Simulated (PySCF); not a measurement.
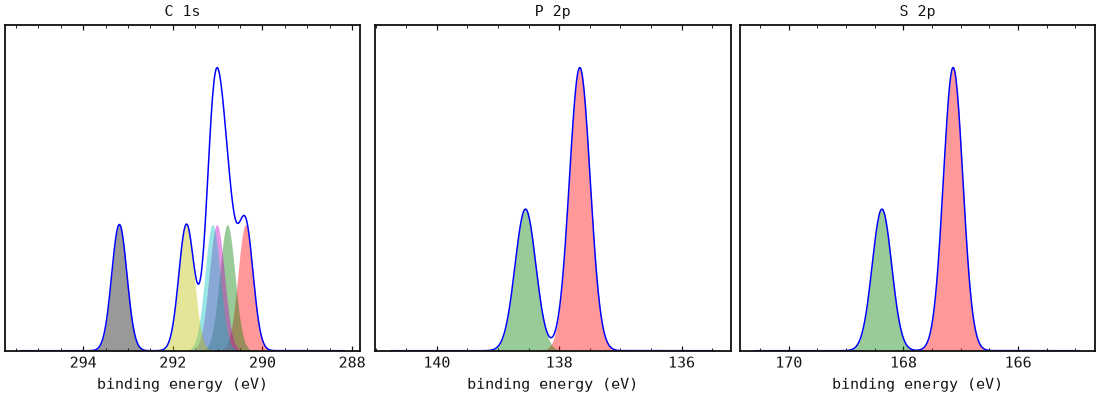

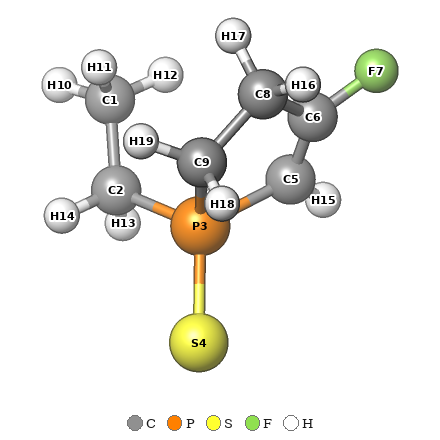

Simulated XPS of C₆H₁₀FPS, SMILES CC[P@@]1(=S)C=C(F)CC1. Vertical core-electron binding energies by ΔSCF (SCAN, pcX-2 on the ionised atom, pcseg-1 elsewhere, spin-free X2C; PySCF, at a PBE0-D3(BJ)/def2-SVP geometry (no frequency check)), gas phase, against the vacuum level. One atom of each kind was ionised; within a panel, areas follow the number of like atoms and 2j + 1 (2p levels are split by first-order spin-orbit coupling, an approximation), each panel is scaled alone, Gaussians of 0.4 eV full width. Only the regions named are shown. Lines closer than the width merge in the curve.

**Assign the components.**

```
  level  atoms  binding energy (eV)
   C 1s     C6                293.2
   C 1s     C8                291.7
   C 1s     C1                291.1
   C 1s     C9                291.0
   C 1s     C2                290.8
   C 1s     C5                290.4
P 2p1/2     P3                138.6
P 2p3/2     P3                137.7
S 2p1/2     S4                168.4
S 2p3/2     S4                167.1
```

**How large is the chemical shift across the C 1s region?**

2.8 eV, from C5 at 290.4 eV to C6 at 293.2 eV.

Note: one conformer of a flexible molecule.

The PySCF run behind this (19 atoms in its input) took 3.5 min on one thread of Arm Neoverse V1, with a peak memory of 0.66 GiB. The host was shared, so the time is rough.
